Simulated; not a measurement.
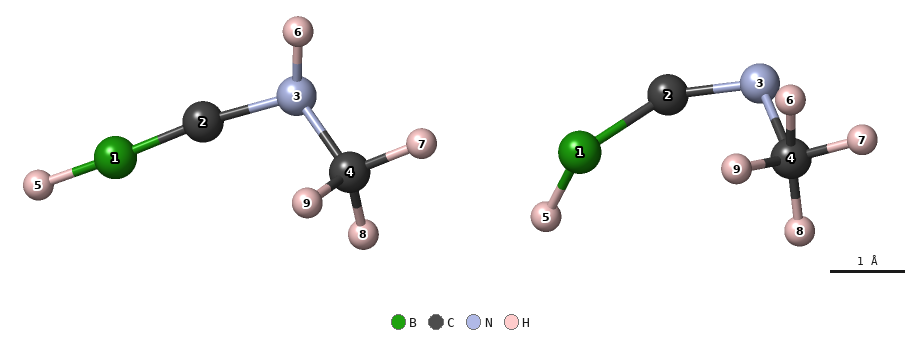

Two geometries of C₂H₅BN (charge −1), drawn at one scale. One is the start of a relaxation, the other its converged end. A ball-and-stick model, seen at a tilt.

The calculation used RKS PBE-D4/def2-SVPD. Set-up: force threshold 0.03 eV/Å; at most 250 steps.

Which geometry has the lower energy?

The left one is the relaxed one. After 10 accepted moves (11 points after the start) the energy has fallen by 5.782 eV. Largest force component: 3.5 eV/Å at the start, 0.026 eV/Å at the end. The line search rejected the trial step at point 9 of the run, counted from 0. The atom that moves furthest after the best rigid fit is H6 (1.23 Å). Largest moves by element: H 1.23 Å, C 0.49 Å, B 0.46 Å, N 0.44 Å. Some distances before and after: C4–H6 1.060 → 2.047 Å, N3–H6 1.687 → 1.029 Å, B1–C2 1.489 → 1.341 Å, C2–N3 1.307 → 1.389 Å. New bonds form, among them: N3–H6 (1.69 → 1.03 Å). Bonds break, among them: C4–H6 (1.06 → 2.05 Å). Among the angles between lasting bonds that change: C2–B1–H5 122.0° → 173.8°, B1–C2–N3 139.7° → 173.3°, N3–C4–H8 113.0° → 108.7°. The run took 26 s on 2 threads of Arm Neoverse V1, with other jobs on the host.
